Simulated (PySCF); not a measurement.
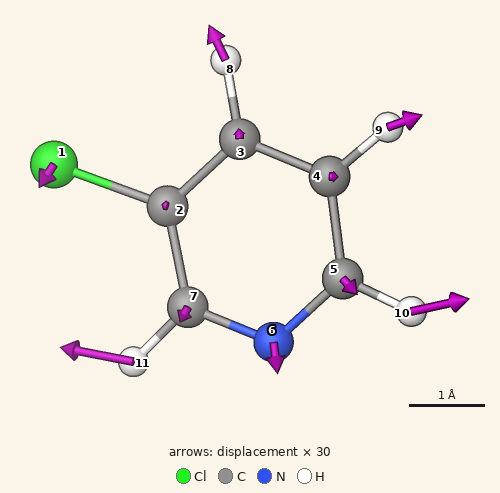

A relaxation of C$_{5}$H$_{4}$ClN. The starting structure is drawn; purple arrows show the displacements, 30 times their true length. The two geometries are superimposed by the best rigid fit.

The picture is a ball-and-stick view, seen at a tilt.

The start comes from GFN2-xTB.

Computed with PBE0-D3(BJ)/def2-SVP geometry optimisation, gas phase in PySCF 2.14.0, density-fitted response routines. 

Which element moves most?

Hydrogen: up to 0.036 Å, against 0.015 Å for nitrogen.

Describe the change and its energy.

After 4 geometry steps the energy has fallen by 2.63 kJ/mol. Largest force component: 0.54 eV/Å at the start, 0.013 eV/Å at the end. H11 moves most after the best rigid fit: 0.036 Å. By element the largest moves are H 0.036 Å, N 0.015 Å, Cl 0.013 Å, C 0.010 Å. Among the contacts that change: C5–H10 1.081 → 1.096 Å, C3–H8 1.079 → 1.092 Å, C5–N6 1.322 → 1.330 Å, C2–C7 1.390 → 1.398 Å. The run took of the order of 26 core-seconds on a shared host.
